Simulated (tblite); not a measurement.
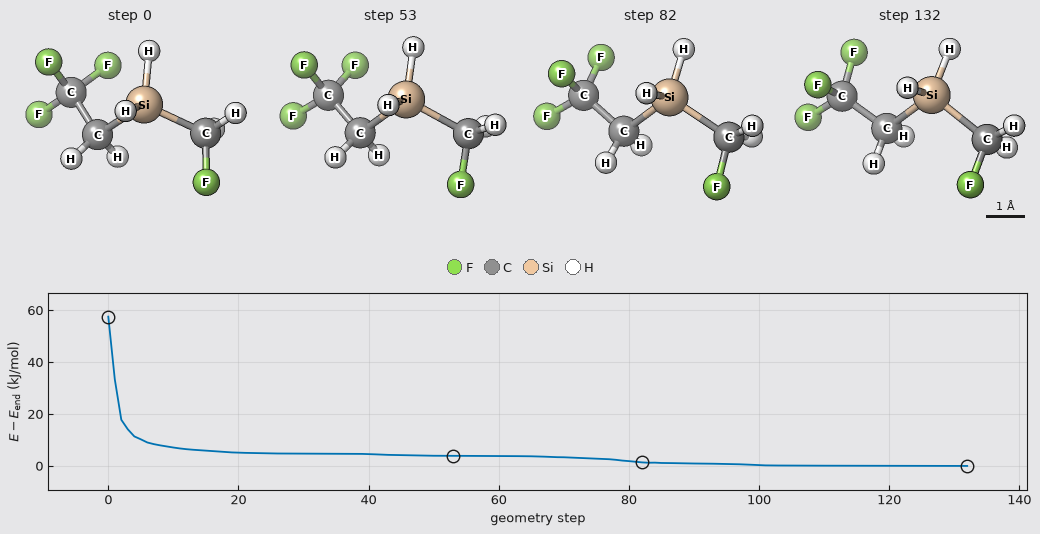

Frames of a relaxation of C₃H₆F₄Si, marked on the history of the run. A ball-and-stick model, seen at a tilt.

Computed with GFN2-xTB geometry optimisation, gas phase (tblite). 

> What happens along the run?

The atom that moves furthest after the best rigid fit is an F atom (1.00 Å). Largest moves by element: F 1.00 Å, H 0.78 Å, C 0.44 Å, Si 0.42 Å. Among the contacts that change: C–Si 1.847 → 1.918 Å, C–Si 1.866 → 1.912 Å, C–F 1.382 → 1.346 Å, C–H 1.123 → 1.091 Å. Among the angles between lasting bonds that change: F–C–F 114.5° → 106.1°, C–C–F 106.4° → 113.4°, Si–C–H 107.1° → 113.9°. Among other motions, groups turn about C–Si by about 45°. After 132 geometry steps the energy has fallen by 57.6 kJ/mol. From step 0 to 53: an H atom moves most (0.43 Å), energy −53.7 kJ/mol. From step 53 to 82: F and H atoms move most (0.47 Å), energy −2.52 kJ/mol. From step 82 to 132: an F atom moves most (0.36 Å), energy −1.37 kJ/mol.

Timing: the GFN2-xTB geometry optimisation behind this (14 atoms in its input) took 1.3 s of wall time on one thread of Arm Neoverse N1, with a peak memory of 0.18 GiB. The host was shared with other jobs.
